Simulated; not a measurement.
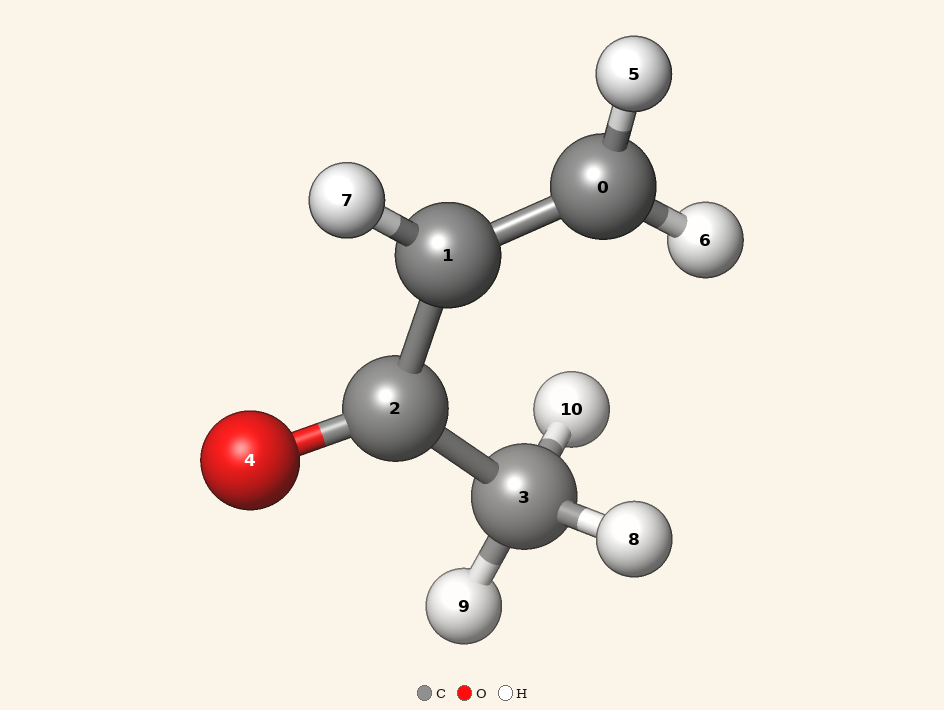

The picture shows the input geometry. Atoms are numbered from 0, in the order of the input.

Input:

```yaml
crystal:
  periodic: [false, false, false]
  atoms:
    - {symbol: C, position_ang: [-0.723197, 1.433323, 0.405789]}
    - {symbol: C, position_ang: [-0.027726, 0.498789, 1.044319]}
    - {symbol: C, position_ang: [0.522777, -0.724576, 0.416525]}
    - {symbol: C, position_ang: [0.295787, -0.958568, -1.053447]}
    - {symbol: O, position_ang: [1.143581, -1.513905, 1.093184]}
    - {symbol: H, position_ang: [-1.100273, 2.308087, 0.922877]}
    - {symbol: H, position_ang: [-0.942723, 1.362297, -0.653773]}
    - {symbol: H, position_ang: [0.184972, 0.582251, 2.105728]}
    - {symbol: H, position_ang: [0.713378, -0.140136, -1.645198]}
    - {symbol: H, position_ang: [0.771900, -1.893937, -1.339736]}
    - {symbol: H, position_ang: [-0.773076, -1.010627, -1.275669]}
basis:
  gaussian: {orbitals: "6-31G*"}
hamiltonian: {xc: {name: r2SCAN}, dispersion: rvv10}
md: {timestep: 0.5 fs, n_steps: 50, ensemble: nvt_langevin, temperature: 1000, initial_velocities: maxwell_boltzmann, friction: 0.01, seed: 386}
```

It was started with:

```sh
dft run in.yaml --threads 4 --pin off --events-out ev --progress --plain --max-ram 10444MiB
```

What the program printed (its end):

```
mean field -6285.78577472 eV, -230.9983665622 hartree, gradient 1.5e-5 eV, S^2 0.000000; 0 other end points of the search recorded, 0 dependent functions left out
the calculation of the forces begins
reference -6285.78578089 eV, -230.9983667891 hartree; 19, 19 occupied and 68, 68 virtual orbitals, 1059 factors
1059 factors; their error is unknown
mean field -6285.78577472 eV, -230.9983665622 hartree, gradient 1.5e-5 eV, S^2 0.000000; 1 other end points of the search recorded, 0 dependent functions left out
the calculation of the forces begins
reference -6285.78578089 eV, -230.9983667891 hartree; 19, 19 occupied and 68, 68 virtual orbitals, 1059 factors
md step    50: t =    25.00 fs  T =   409.7 K  F+E_penalty+E_count = -6285.78577472 eV  E_kin = 0.582566 eV  (51 SCF iters)
Total energy: -6285.78578089 eV, -230.9983667891 hartree
Atom 0 at    -0.662700     1.432561     0.278197 Å, force     0.866654    -0.002757     0.547721 eV/Å
Atom 1 at    -0.131140     0.415441     1.070381 Å, force    -1.998411     2.136199     0.171464 eV/Å
Atom 2 at     0.475088    -0.762920     0.410503 Å, force     2.294332     0.935676     2.606914 eV/Å
Atom 3 at     0.416018    -0.902781    -1.048897 Å, force     2.273467     0.533912    -2.088749 eV/Å
Atom 4 at     1.184434    -1.502672     1.108430 Å, force    -0.748513    -0.083508    -0.569452 eV/Å
Atom 5 at    -0.989427     2.373906     0.766621 Å, force    -0.025353    -0.621236    -0.215073 eV/Å
Atom 6 at    -0.648773     1.528159    -0.871968 Å, force     0.015196    -0.640332     1.989820 eV/Å
Atom 7 at    -0.192242     0.533165     2.277341 Å, force     0.387286    -0.575160    -3.142474 eV/Å
Atom 8 at     0.466652     0.048338    -1.720705 Å, force     0.144399    -1.433405     1.458544 eV/Å
Atom 9 at     1.275259    -1.622045    -1.355596 Å, force    -1.850731     0.925122     0.308944 eV/Å
Atom 10 at    -0.572411    -1.252672    -1.164748 Å, force    -1.358328    -1.174511    -1.067658 eV/Å
Dipole moment:    -0.352144     0.443491    -0.362378 e Å
```

The run converged.

A run of the calculation behind this (11 atoms in its input) took 2.4 min of wall time on 4 threads of Arm Neoverse V1. The host was shared, so the time is rough. The program was a development build.
